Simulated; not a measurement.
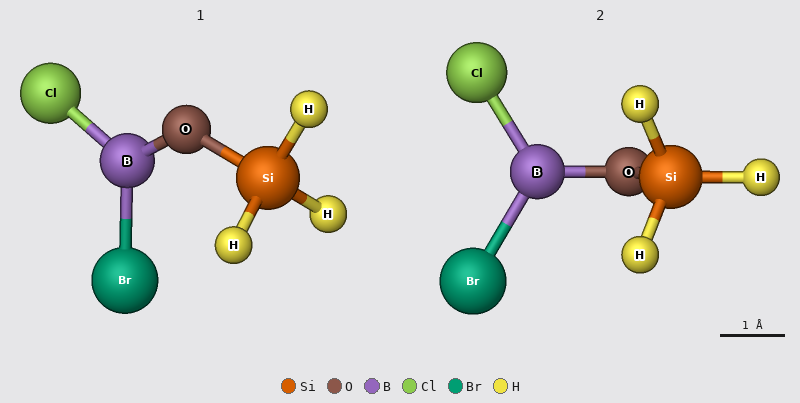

Two geometries of BSiH3OBrCl (coarse preliminary run), drawn at one scale. One is the start of a relaxation, the other its converged end. The picture is a ball-and-stick view, seen at a tilt.

Computed with an electronic-structure code, RKS PBE-D4/def2-SVP. Settings: force threshold 0.03 eV/Å; at most 200 steps.

> Which geometry has the lower energy?

Structure 1 is the relaxed one. The start comes from a force field. The O atom moves most after the best rigid fit: 1.34 Å. Largest moves by element: O 1.34 Å, H 1.12 Å, Br 0.89 Å, Cl 0.88 Å, Si 0.25 Å, B 0.24 Å. Among the contacts that change: Br–Si 3.843 → 3.486 Å, B–O 1.461 → 1.343 Å, B–Cl 1.842 → 1.763 Å, B–Br 2.019 → 1.948 Å. Bond angles that change, for instance: Si–O–B 106.1° → 131.0°, H–Si–H 105.2° → 110.9°, O–Si–H 109.4° → 104.9°. Among other motions, groups turn about O–Si by about 120°, B–O by about 90°. After 24 accepted moves (25 points after the start) the energy has fallen by 0.893 eV. Largest force component: 3.5 eV/Å at the start, 0.027 eV/Å at the end. The line search rejected the trial step at point 20 of the run, counted from 0. The forces were under the threshold at step 14 (counted from 0), but the run went on from there. Cost: 40 s on 4 threads of Arm Neoverse V1, with other jobs on the host.
